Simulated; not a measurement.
Input of the run:

```
crystal:
  lattice:
    - [3.8851473003, 0.0, 0.0]
    - [0.0, 3.8851473003, 0.0]
    - [0.0, 0.0, 28.0]
  atoms:
    - { symbol: Gd, position: [0.0, 0.0, 0.4999994063], spin: 7.69 }
    - { symbol: P, position: [0.5, 0.5, 0.5000005937], spin: -0.12 }
  periodic: [true, true, false]
basis:
  ecutwfc: 420
kpoints:
  mp_grid: { grid: [10, 10, 1] }
  band_path:
    path:
      - [0, 0, 0]
      - [0.5, 0, 0]
      - [0.5, 0.5, 0]
      - [0, 0.5, 0]
      - [0, 0, 0]
      - [0.5, 0.5, 0]
    npoints: 8
hamiltonian:
  xc: pbe
  dispersion: d3bj
  hubbard: { sites: [{ species: Gd, l: f, u_eff: 6.0 }] }
scf:
  occupations: { method: gaussian, width: 0.1 }
  lower_state_search: "off"
output:
  forces: true
  stress: true
  eigenvalues: true
  hubbard: { sites: [{ species: Gd, l: f }] }
  populations: true
  write_density: true
  write_potential: true
  elf: true
  volumetric_format: npy
magnetization:
  spin_polarized: true
efield:
  axis: 3
  amplitude: 0.35
```

Launched with:
```bash
dft run input.yaml --threads 4 --pin off --max-ram 10240MiB --backend cpu --events-out ev --progress --plain --runs-dir out
```

What does the calculation give for the electronic structure? The path is Γ–X–S–Y–Γ–S.

A metal: 1 spin-up and 1 spin-down bands cross the Fermi level along this path. Bands cross the Fermi level on Γ–X, Y–Γ and Γ–S, and not on X–S and S–Y. At S the nearest levels lie 0.42 eV below and 0.41 eV above the Fermi level.

The run may have settled in a state above the lowest, so this need not be the ground state. Spin-orbit coupling is left out, which matters for Gd.

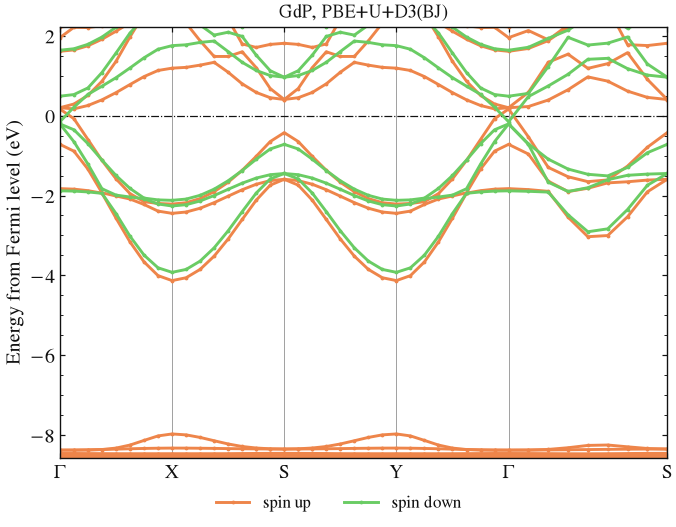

Band structure. Energies are counted from the Fermi level.

Cost: the PBE+U+D3(BJ) single point behind this (2 atoms in its input) took 9.7 s (wall time) on 4 threads of AMD EPYC 9R45 (Zen 5), with a peak memory of 1.1 GiB. The host was shared, so the time is rough. The program was a development build.
